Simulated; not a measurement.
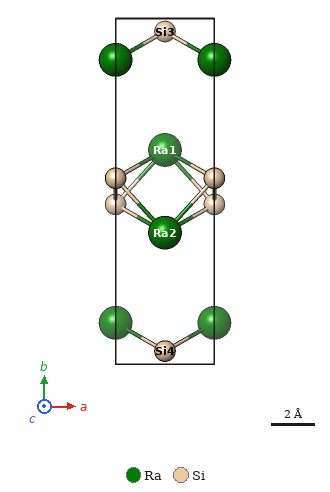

*The starting structure (ball-and-stick view of the cell 2 times as large as that of the calculation, set on its symmetry axes, along the c axis; atoms are numbered from 1 in the order of the input).*

Near neighbours in the crystal (not all of them lie inside the picture): Ra has 6 Si at 3.41 to 3.46 Å; Si has 6 Ra at 3.41 to 3.46 Å and 2 Si at 2.44 Å.

## RaSi: geometry relaxation

System: RaSi (Cmcm, 4 atoms in the cell).
Method: DFT PBEsol, scalar-relativistic, plane waves, PAW, no spin polarisation.

The structure was built on a prototype by a generator; it need not be a known phase. It belongs to a series of runs on one base structure; here: volume 39.914 Å³/atom. Figures and captions count atoms from 1; the log counts them from 0 in places.

The program's output:
```
Engine: dft, x86_64-unknown-linux-gnu
Pseudopotentials: kind: paw
Pseudopotential: Ra, paw, valence charge 20, recommended cutoff 540 eV (normal), Ra.paw
Pseudopotential: Si, paw, valence charge 4, recommended cutoff 420 eV (normal), Si.paw
Functional definition: PBEsol
  exchange = pbesol_x
  correlation = pbesol_c
Crystal: 4 atoms, lattice volume = 159.657 Å³
Basis set: ecut = 600 eV, 5321 PW (Γ), exchange–correlation on 160×160×80 points (8 copies of the dense FFT grid, shifted against one another)
Bands: 29, of which v1, the nominal top of the filled ones, is band 24 counted from 1 (23 counted from 0)
Symmetry: 8 space group operations
Space group: Cmcm (ITA 63), of the structure as read, at distance tolerance 5.4e-5 Å
k-points: 21 of 64
Non-local potential: Ra, projectors of the file, l = 0: 3, l = 1: 3, l = 2: 3, l = 3: 3
Non-local potential: Si, projectors of the file, l = 0: 2, l = 1: 2, l = 2: 2
PAW form: soft (Blöchl's): semilocal exchange-correlation on the pseudo side does not see the compensation charge
PAW frozen core: Ra, regenerated for the run's functional, and the local potential with it (the file was generated under x = pbe(κ = 0.804, μ = 0.2195149727645171), c = pbe(β = 0.06672455060314922))
PAW frozen core: Si, regenerated for the run's functional, and the local potential with it (the file was generated under x = pbe(κ = 0.804, μ = 0.2195149727645171), c = pbe(β = 0.06672455060314922))
PAW one-centre angular grid: Ra, 590 points (default); XC on 64 Gauss nodes
PAW one-centre angular grid: Si, 110 points (default); XC on 64 Gauss nodes
Initial density: superposition of atomic densities (chi_scale 0.1, normalization cell, long waves kept (reshape's long-wave potential 0.11 eV rms))
Initial wavefunctions: pseudopotential atomic-orbital guess
Functional: x = pbesol(κ = 0.804, μ = 0.12345679012345678), c = pbesol(β = 0.046)
SCF iter   1: F=—  HF=-31615.167000 eV  |F-HF|=—  |Δ(HF+E_count)|=         —  Δρ=1.76e-2  dr2=2.22e0  ethr=3.10e-3  ⟨swp⟩=8.6  Hψ=3059  notcnv=0
preconditioner: auto → Kerker (q_TF=auto, 2.233 Å⁻¹)  [metal: Δε(μ)=0.009 eV  Ē_g=9.560 eV  σ=0.050 eV  W_gap=0.10  n_scr=30 (ndim 8)  ℏωp=14.4 eV  f_vac=0.000  D(μ)=3.24/eV (n_scr^D=18)]
SCF iter   2: F=—  HF=-31614.972410 eV  |F-HF|=—  |Δ(HF+E_count)|=   1.95e-1  Δρ=1.19e-2  dr2=1.31e0  ethr=3.10e-3  ⟨swp⟩=1.0  Hψ=777  notcnv=0
SCF iter   3: F=—  HF=-31614.741391 eV  |F-HF|=—  |Δ(HF+E_count)|=   2.31e-1  Δρ=2.81e-3  dr2=1.02e-1  ethr=2.73e-3  ⟨swp⟩=2.7  Hψ=776  notcnv=0
SCF iter   4: F=—  HF=-31614.729476 eV  |F-HF|=—  |Δ(HF+E_count)|=   1.19e-2  Δρ=1.09e-3  dr2=4.17e-3  ethr=2.12e-4  ⟨swp⟩=3.0  Hψ=938  notcnv=0  defer=15
SCF iter   5: F=—  HF=-31614.729864 eV  |F-HF|=—  |Δ(HF+E_count)|=   3.87e-4  Δρ=3.13e-4  dr2=4.98e-4  ethr=8.69e-6  ⟨swp⟩=2.0  Hψ=853  notcnv=0  defer=15
SCF iter   6: F=—  HF=-31614.729881 eV  |F-HF|=—  |Δ(HF+E_count)|=   1.79e-5  Δρ=8.84e-5  dr2=1.51e-5  ethr=1.04e-6  ⟨swp⟩=2.0  Hψ=761  notcnv=0  defer=15
SCF iter   7: F=—  HF=-31614.729970 eV  |F-HF|=—  |Δ(HF+E_count)|=   8.81e-5  Δρ=2.75e-5  dr2=1.62e-6  ethr=3.15e-8  ⟨swp⟩=2.5  Hψ=957  notcnv=0  defer=14
SCF iter   8: F=—  HF=-31614.729970 eV  |F-HF|=—  |Δ(HF+E_count)|=   7.53e-7  Δρ=8.19e-6  dr2=2.43e-7  ethr=3.38e-9  ⟨swp⟩=3.0  Hψ=1175  notcnv=0  defer=14
SCF iter   9: F=-31614.729970 eV  HF=-31614.729970 eV  |F-HF|=2.91e-9  |Δ(HF+E_count)|=   6.15e-8  Δρ=2.73e-6  dr2=2.39e-8  ethr=2.08e-10  ⟨swp⟩=11.0  Hψ=2970  notcnv=0
SCF 1 converged in 9 iterations: F = -31614.729970 eV  dr2 = 2.39e-8
  greatest PAW one-centre occupation: 0.994 electrons in one spin orbital (limit 2), on the Ra atom at site 1 (counted from 0), in its partial waves of l = 2
relax step   1: F+E_penalty+E_count = -31614.72997033 eV  Δ(F+E_penalty+E_count) = +0.000e0 eV  max|allowed force component| = 1.670e-2 eV/Å  Δτ_max = 0.0000 Å  P = -0.606 GPa  Ω = 159.657 Å³  fix = [volume]  reactions: volume -0.606 GPa  (9 SCF iters, dr2 threshold 1.00e-7 eV, accepted)
Basis set: ecut = 600 eV, 5353 PW (Γ), exchange–correlation on 160×160×80 points (8 copies of the dense FFT grid, shifted against one another)
Initial density: handed on by an earlier stage of this run
Initial wavefunctions: those handed on with the density
iter 1 solved again at ethr=8.55e-7 eV; its pass at ethr=3.10e-3 eV (dr2=4.10e-4 eV) is discarded
SCF iter   1: F=—  HF=-31614.730475 eV  |F-HF|=—  |Δ(HF+E_count)|=         —  Δρ=2.54e-4  dr2=4.38e-4  ethr=8.55e-7  ⟨swp⟩=3.3  Hψ=3827  notcnv=0
preconditioner: auto → Kerker (q_TF=auto, 2.233 Å⁻¹)  [metal: Δε(μ)=0.015 eV  Ē_g=9.299 eV  σ=0.050 eV  W_gap=0.17  n_scr=30 (ndim 8)  ℏωp=14.4 eV  f_vac=0.009  D(μ)=2.69/eV (n_scr^D=14)]
SCF iter   2: F=—  HF=-31614.730440 eV  |F-HF|=—  |Δ(HF+E_count)|=   3.51e-5  Δρ=1.46e-4  dr2=1.83e-4  ethr=8.55e-7  ⟨swp⟩=1.0  Hψ=609  notcnv=0
SCF iter   3: F=—  HF=-31614.730413 eV  |F-HF|=—  |Δ(HF+E_count)|=   2.65e-5  Δρ=2.95e-5  dr2=6.94e-6  ethr=3.81e-7  ⟨swp⟩=1.9  Hψ=644  notcnv=0
SCF iter   4: F=—  HF=-31614.730492 eV  |F-HF|=—  |Δ(HF+E_count)|=   7.83e-5  Δρ=1.32e-5  dr2=5.34e-7  ethr=1.45e-8  ⟨swp⟩=2.1  Hψ=781  notcnv=0
SCF iter   5: F=-31614.730491 eV  HF=-31614.730491 eV  |F-HF|=5.01e-9  |Δ(HF+E_count)|=   7.46e-8  Δρ=4.31e-6  dr2=3.83e-8  ethr=1.06e-10  ⟨swp⟩=5.5  Hψ=3400  notcnv=0
SCF 2 converged in 5 iterations: F = -31614.730491 eV  dr2 = 3.83e-8
relax step   2: F+E_penalty+E_count = -31614.73049149 eV  Δ(F+E_penalty+E_count) = -5.212e-4 eV  max|allowed force component| = 4.242e-3 eV/Å  Δτ_max = 0.0043 Å  P = -0.668 GPa  Ω = 159.657 Å³  fix = [volume]  reactions: volume -0.668 GPa  (5 SCF iters, dr2 threshold 5.07e-8 eV, accepted)
Initial wavefunctions: pseudopotential atomic-orbital guess (no wavefunctions were taken with the density)
iter 1 solved again at ethr=2.26e-7 eV; its pass at ethr=3.10e-3 eV (dr2=1.09e-4 eV) is discarded
SCF iter   1: F=—  HF=-31614.730409 eV  |F-HF|=—  |Δ(HF+E_count)|=         —  Δρ=4.18e-6  dr2=3.50e-8  ethr=2.26e-7  ⟨swp⟩=3.1  Hψ=4772  notcnv=0
eigensolver tolerance schedule: the retry pair's looser diagonalisation over-reported the residual by 3107.09 of it (diagonalisation noise at 0.29 of the residual, at the tolerance the schedule requests for it); recorded, not acted on — ethr = c·dr2/N_el stays at c = 1.0e-1
preconditioner: auto → Kerker (q_TF=auto, 2.233 Å⁻¹)  [metal: Δε(μ)=0.013 eV  Ē_g=9.302 eV  σ=0.050 eV  W_gap=0.15  n_scr=30 (ndim 8)  ℏωp=14.4 eV  f_vac=0.009  D(μ)=2.64/eV (n_scr^D=14)]
SCF iter   2: F=—  HF=-31614.730492 eV  |F-HF|=—  |Δ(HF+E_count)|=   8.24e-5  Δρ=2.70e-6  dr2=1.92e-8  ethr=7.28e-11  ⟨swp⟩=3.4  Hψ=1633  notcnv=0
SCF iter   3: F=—  HF=-31614.730492 eV  |F-HF|=—  |Δ(HF+E_count)|=   3.07e-9  Δρ=1.30e-6  dr2=9.20e-9  ethr=3.99e-11  ⟨swp⟩=2.0  Hψ=1108  notcnv=0
SCF iter   4: F=—  HF=-31614.730492 eV  |F-HF|=—  |Δ(HF+E_count)|=  8.29e-10  Δρ=5.83e-7  dr2=3.78e-9  ethr=1.92e-11  ⟨swp⟩=1.0  Hψ=609  notcnv=0
SCF iter   5: F=—  HF=-31614.730492 eV  |F-HF|=—  |Δ(HF+E_count)|=  4.00e-10  Δρ=2.05e-7  dr2=2.73e-10  ethr=7.88e-12  ⟨swp⟩=2.0  Hψ=752  notcnv=0
SCF iter   6: F=-31614.730492 eV  HF=-31614.730492 eV  |F-HF|=0.00e0  |Δ(HF+E_count)|=  2.91e-11  Δρ=6.22e-8  dr2=5.85e-12  ethr=1.00e-12  ⟨swp⟩=6.0  Hψ=2353  notcnv=0
SCF 3 converged in 6 iterations: F = -31614.730492 eV  dr2 = 5.85e-12
relax step   3: F+E_penalty+E_count = -31614.73049183 eV  Δ(F+E_penalty+E_count) = -3.393e-7 eV  max|allowed force component| = 4.239e-3 eV/Å  Δτ_max = 0.0000 Å  P = -0.668 GPa  Ω = 159.657 Å³  fix = [volume]  reactions: volume -0.668 GPa  stress off target by 5.15e-2 GPa on what of the cell is left free  SCF on the basis re-selected at this cell (its energy is not comparable with the rows above)  (6 SCF iters)
```

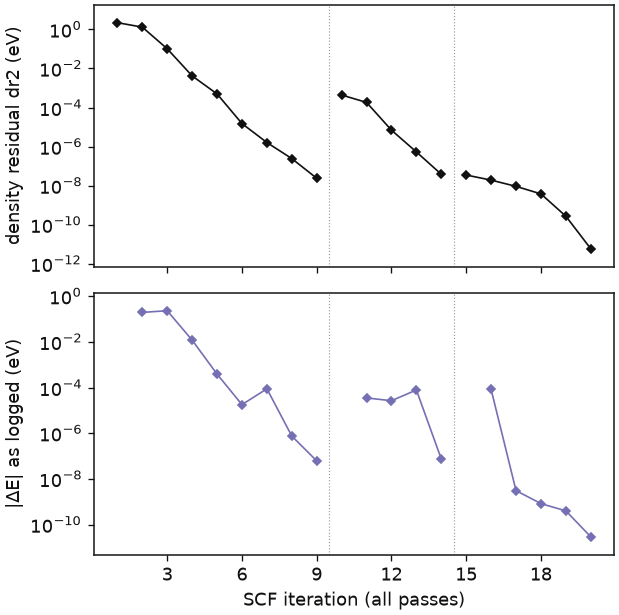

*Convergence of the self-consistent field: density residual dr2 and size of the energy change against the SCF iteration. The dotted lines part the SCF passes of the relaxation: geometry steps, rejected trials and re-solves on a re-selected basis.*

The passes take 9, 5 and 6 iterations.

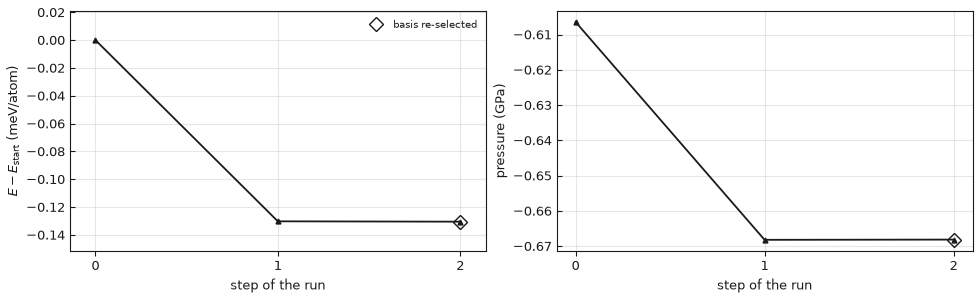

*Progress of the relaxation, step by step (the first geometry is step 0 here and step 1 in the log).*

The largest moves relative to the cell, 0.004 Å, are those of Ra1 and Ra2. By element the largest moves are Ra 0.004 Å, Si 0.003 Å. Among the contacts that change: Ra1–Si3 3.456 → 3.464 Å. The space group stays Cmcm (No. 63). Over 1 geometry step the energy falls by 0.1 meV per atom. Largest force component: 0.017 eV/Å at the start, 0.0042 eV/Å at the end. Pressure: −0.61 GPa at the start and −0.67 GPa at the end. A last SCF at the same geometry on a re-selected plane-wave basis shifts the energy by next to nothing (0.0 meV per atom). (Atoms are counted from 1 in the order of the input.)

```
basis re-selected at this cell: Δ(F+E_penalty+E_count) = -3.393e-7 eV, ΔP = +0.000 GPa vs the last step (what re-selecting the basis moved, of the pressure what is left beyond the Pulay correction that the steps carried, after the strain that the cell walked since its last selection, with what the two solves' SCF thresholds leave and, on support functions, any second-order correction that the steps lacked; it is no measure of the basis error at this ecutwfc). This SCF's stress stands 5.15e-2 GPa from its target on what of the cell is left free (relax.cell.stress_tol is 1.00e-1 GPa) and its largest allowed force component is 4.24e-3 eV/Å (relax.f_tol is 1.00e-2 eV/Å): within both
SCF converged after 6 iterations
Free energy (F): -31614.730492 eV
Harris-Foulkes:  -31614.730492 eV  (|F-HF|=0.00e0)
Internal energy: -31614.727195 eV  (E = F + TS)
E sigma→0 (E₀):  -31614.728844 eV
Entropy (-TS):   -0.003297 eV (-0.824 meV/atom)
Fermi energy:    7.922684 eV
--- Per-component energies (eV) ---
  E_band       = -1205.118986
  E_kinetic    = 729.126818
  E_local      = -6985.705557  (includes V_loc(G=0)·N_el)
  E_nonlocal   = 1028.463712
  E_hartree    = 2678.043832
  E_xc         = -1296.401877
  E_vxc        = -483.927685  (∫ρ·V_xc dr)
  E_paw        = -23517.385617  (= ΣΔE_a)
  E_vpaw       = -849.164426  (= ΣTr[D̂ρ^β])
  E_aug_tail   = 0.000458  (compensation charges beyond the density's cutoff)
  E_ewald      = -4251.368514
  E_core_change = 0.499550  (= ΣΔE_core)
  E_smearing   = -0.003297  (= −TS)
  E_closure    = -0.000000  (closes the sum)
  Σ components = -31614.730492   (vs F -31614.730492, Δ=0.00e0)
--- Forces (eV/Å), atoms counted from 1 ---
  atom   1  Ra     0.00000000    -0.00423946     0.00000000
  atom   2  Ra    -0.00000000     0.00423946    -0.00000000
  atom   3  Si     0.00000000     0.00137282    -0.00000000
  atom   4  Si    -0.00000000    -0.00137282     0.00000000
  max |Σ_I F_I| component: 1.39e-17 eV/Å
--- Stress (GPa, compression-positive) ---
       -0.616625       0.000000      -0.000000
        0.000000      -0.702893       0.000000
       -0.000000       0.000000      -0.684909
  P = ⅓ Tr σ = -0.6681 GPa (-6.681 kbar)
--- Band table (eV; the first three rows and the last of 21) ---
  k-point 0: bands = ["-56.1336", "-56.1335", "-56.1294", "-56.1294", "-56.1292", "-56.1291", "-56.1226", "-56.1226", "-56.1182", "-56.1182", "-22.2117", "-22.1930", "-4.5640", "-3.9633", "-3.8925", "-3.8568", "-3.7307", "-3.6313", "-1.1078", "3.1136", "5.6310", "6.1327", "6.2793", "7.2036", "8.2312", "8.8064", "9.6803", "10.2768", "11.0008"]
  k-point 1: bands = ["-56.1336", "-56.1335", "-56.1294", "-56.1294", "-56.1292", "-56.1291", "-56.1225", "-56.1225", "-56.1183", "-56.1183", "-22.1946", "-22.1814", "-4.4580", "-4.1513", "-4.0223", "-3.9032", "-3.8742", "-3.8525", "-0.5837", "2.6448", "4.6595", "6.4505", "6.8903", "7.9236", "8.4334", "8.7685", "9.1535", "9.9709", "10.9770"]
  k-point 2: bands = ["-56.1335", "-56.1335", "-56.1294", "-56.1294", "-56.1292", "-56.1292", "-56.1223", "-56.1223", "-56.1183", "-56.1183", "-22.1736", "-22.1736", "-4.5253", "-4.5253", "-4.0244", "-4.0244", "-3.8265", "-3.8265", "0.7438", "0.7438", "6.0080", "6.0080", "7.0251", "7.0251", "8.1437", "8.1437", "10.0376", "10.0376", "10.6792"]
  k-point 20: bands = ["-56.1335", "-56.1335", "-56.1294", "-56.1294", "-56.1292", "-56.1292", "-56.1223", "-56.1223", "-56.1183", "-56.1183", "-22.1736", "-22.1736", "-4.5603", "-4.5603", "-3.9796", "-3.9796", "-3.8266", "-3.8266", "0.7327", "0.7327", "5.9509", "5.9509", "7.0608", "7.0608", "8.1718", "8.1718", "9.4722", "9.4722", "10.7380"]
--- Relaxed structure (2 steps of the walk, 2 accepted, 1 SCFs on fresh bases) ---
  F+E_penalty+E_count = -31614.73049183 eV   max|allowed force component| = 4.239e-3 eV/Å   (the final SCF, on the basis selected at the relaxed cell)
  cell:  # Å, volume = 159.6572 Å³
    - [2.3308626555890237, -8.122544576949512, 0.0]
    - [2.3308626555890237, 8.122544576949512, 0.0]
    - [0.0, 0.0, 4.216476918088257]
  atoms:
    - { symbol: Ra, position: [0.8801564497452183, 0.11984355025478172, 0.25000000000000006] }
    - { symbol: Ra, position: [0.11984355025478172, 0.8801564497452183, 0.7500000000000001] }
    - { symbol: Si, position: [0.5379018892279464, 0.4620981107720537, 0.25000000000000006] }
    - { symbol: Si, position: [0.4620981107720537, 0.5379018892279464, 0.7500000000000001] }
```

Trajectory as extended XYZ (Å, eV, eV/Å), 3 frames, from step=1 to step=3:
```
4
Lattice="2.3240 -8.1319 0.0000 2.3240 8.1319 0.0000 0.0000 0.0000 4.2241" Properties=species:S:1:pos:R:3:forces:R:3 step=1 energy=-31614.72997 pressure_GPa=-0.61
Ra    2.3240   -6.1871    1.0560    0.0000   0.0167   0.0000
Ra    2.3240    6.1871    3.1681    0.0000  -0.0167   0.0000
Si    2.3240   -0.6135    1.0560    0.0000  -0.0087   0.0000
Si    2.3240    0.6135    3.1681    0.0000   0.0087   0.0000
4
Lattice="2.3309 -8.1225 0.0000 2.3309 8.1225 0.0000 0.0000 0.0000 4.2165" Properties=species:S:1:pos:R:3:forces:R:3 step=2 energy=-31614.73049 pressure_GPa=-0.67
Ra    2.3309   -6.1757    1.0541    0.0000  -0.0042   0.0000
Ra    2.3309    6.1757    3.1624    0.0000   0.0042   0.0000
Si    2.3309   -0.6157    1.0541    0.0000   0.0014   0.0000
Si    2.3309    0.6157    3.1624    0.0000  -0.0014   0.0000
4
Lattice="2.3309 -8.1225 0.0000 2.3309 8.1225 0.0000 0.0000 0.0000 4.2165" Properties=species:S:1:pos:R:3:forces:R:3 step=3 energy=-31614.73049 pressure_GPa=-0.67
Ra    2.3309   -6.1757    1.0541    0.0000  -0.0042   0.0000
Ra    2.3309    6.1757    3.1624    0.0000   0.0042   0.0000
Si    2.3309   -0.6157    1.0541    0.0000   0.0014   0.0000
Si    2.3309    0.6157    3.1624    0.0000  -0.0014   0.0000
```

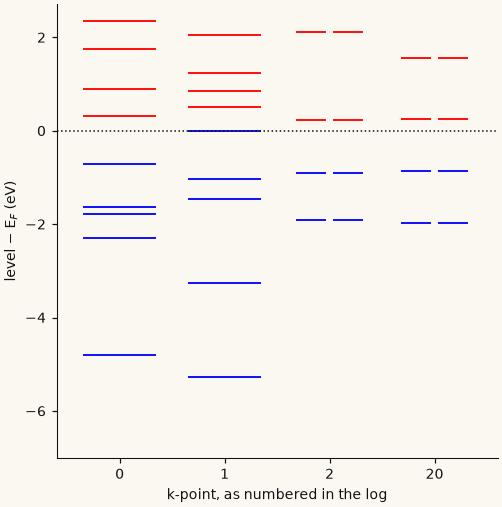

*Kohn–Sham levels near the Fermi level (dotted) at the few k-points that the log prints; levels within 0.02 eV of each other stand side by side.*

The system is metallic on the full mesh.

This output came from the following input.

Input:
```yaml
crystal:
  lattice:
    - [2.3239790614, -8.1318686767, 0.0]
    - [2.3239790614, 8.1318686767, 0.0]
    - [0.0, 0.0, 4.224117081]
  atoms:
    - { symbol: Ra, position: [0.8804227394, 0.1195772606, 0.25] }
    - { symbol: Ra, position: [0.1195772606, 0.8804227394, 0.75] }
    - { symbol: Si, position: [0.5377191398, 0.4622808602, 0.25] }
    - { symbol: Si, position: [0.4622808602, 0.5377191398, 0.75] }
basis:
  ecutwfc: 600
  ecutrho_ratio: 5
kpoints:
  mp_grid: { grid: [4, 4, 4] }
hamiltonian:
  xc: pbesol
scf:
  occupations: { method: gaussian, width: 0.05 }
output:
  forces: true
  stress: true
  eigenvalues: true
relax:
  f_tol: 0.01
  max_steps: 40
  cell: { stress_tol: 0.1, fix: [volume] }
```

Run as:
```bash
dft run input.yaml --threads 4 --pin off --max-ram 8192MiB --backend cpu --events-out ev --progress --plain --runs-dir out
```

Key numbers:

- outcome: converged
- space group (tolerance 0.01 Å): Cmcm (63)
- electrons treated: 48
- free energy: −31614.7305 eV
- Fermi energy: 7.923 eV
- gap on the k-point mesh: none (metallic)
- pressure: −0.67 GPa
- final volume: 159.66 Å³
- largest force (length of the vector) at the end: 0.004 eV/Å
- final cell: a = 8.450 Å, b = 8.450 Å, c = 4.216 Å, α = 90.00°, β = 90.00°, γ = 147.98°
- hardware: 4 threads of an x86-64 CPU, shared host
- wall time: 52 s (CPU time 91 s)
- peak memory: 0.99 GiB

Notes:

Spin–orbit coupling is left out, which matters for Ra.
